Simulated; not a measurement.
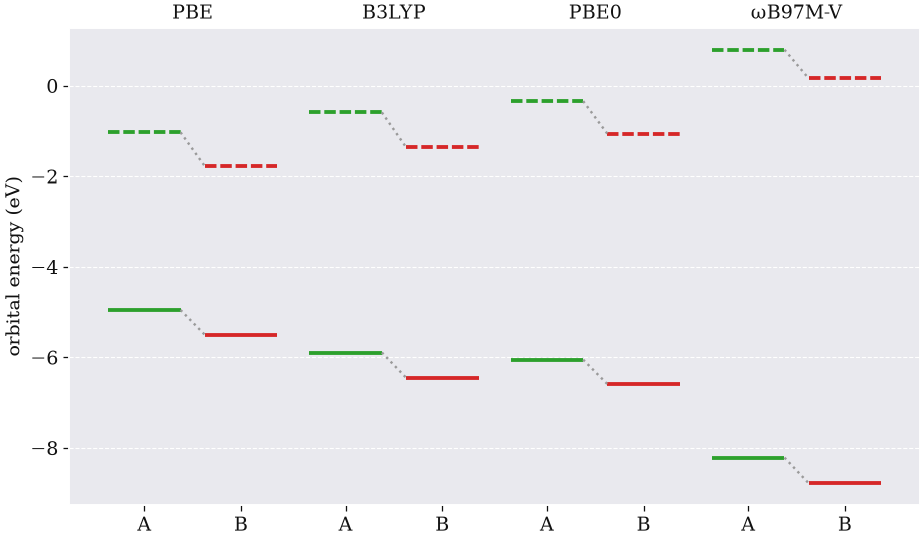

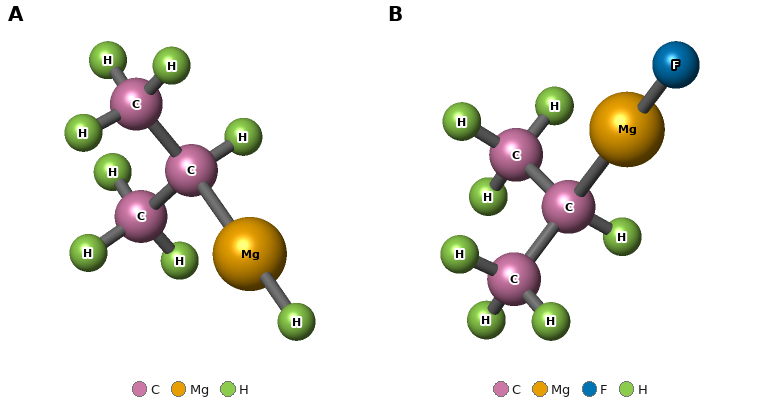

One change: A, C₃H₈Mg (SMILES C[CH](C)[MgH]), becomes B, C₃H₇FMg (SMILES C[CH](C)[Mg][F]). H on Mg is replaced by F. HOMO (solid) and LUMO (dashed) computed in def2-TZVPP at PBE0-D4/def2-TZVP geometries, both minima by their frequencies, gas phase. Empty levels above zero depend strongly on the basis.

What does the change do to HOMO and LUMO?

PBE: the HOMO falls by 0.54 eV, the LUMO falls by 0.74 eV, and the separation goes from 3.93 to 3.72 eV. B3LYP: the HOMO falls by 0.56 eV, the LUMO falls by 0.77 eV, and the separation goes from 5.30 to 5.09 eV. PBE0: the HOMO falls by 0.54 eV, the LUMO falls by 0.72 eV, and the separation goes from 5.71 to 5.53 eV. ωB97M-V: the HOMO falls by 0.57 eV, the LUMO falls by 0.63 eV, and the separation goes from 9.01 to 8.94 eV.

Do the functionals agree on the effect?

They agree on the direction for both levels; the HOMO shift lies between −0.57 and −0.54 eV and the LUMO shift between −0.77 and −0.63 eV, while the separations themselves differ by up to 5.2 eV between functionals.

Known limits of this run: one conformer of each flexible molecule.
